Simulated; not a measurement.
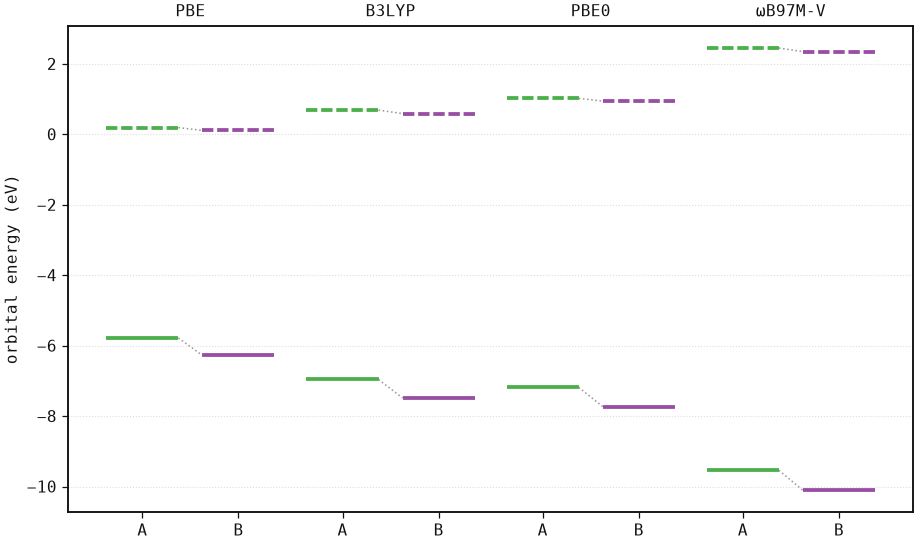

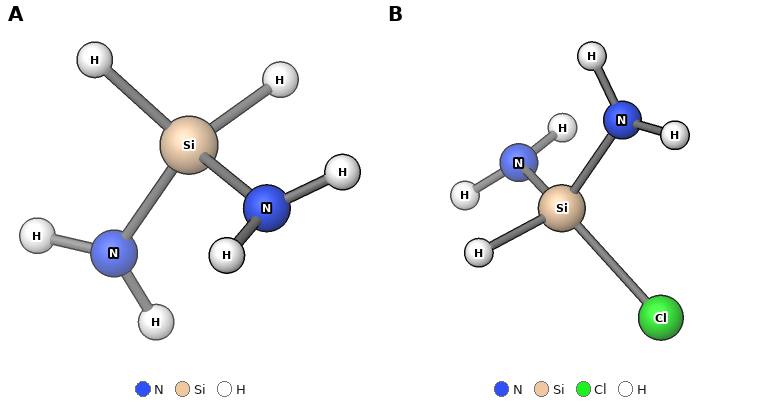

One change: A, SiN₂H₆ (SMILES N[SiH2]N), becomes B, SiN₂H₅Cl (SMILES N[SiH](N)Cl). H on Si is replaced by Cl. HOMO (solid) and LUMO (dashed) computed in def2-TZVPP at PBE0-D4/def2-TZVP geometries, both minima by their frequencies, gas phase. Empty levels above zero depend strongly on the basis.

**What does the change do to HOMO and LUMO?**

PBE: the HOMO falls by 0.50 eV, the LUMO falls by 0.08 eV, and the separation goes from 5.97 to 6.39 eV. B3LYP: the HOMO falls by 0.53 eV, the LUMO falls by 0.10 eV, and the separation goes from 7.65 to 8.07 eV. PBE0: the HOMO falls by 0.55 eV, the LUMO falls by 0.08 eV, and the separation goes from 8.20 to 8.68 eV. ωB97M-V: the HOMO falls by 0.57 eV, the LUMO falls by 0.10 eV, and the separation goes from 11.99 to 12.45 eV.

**Do the functionals agree on the effect?**

They agree on the direction for both levels; the HOMO shift lies between −0.57 and −0.50 eV and the LUMO shift between −0.10 and −0.08 eV, while the separations themselves differ by up to 6.1 eV between functionals.
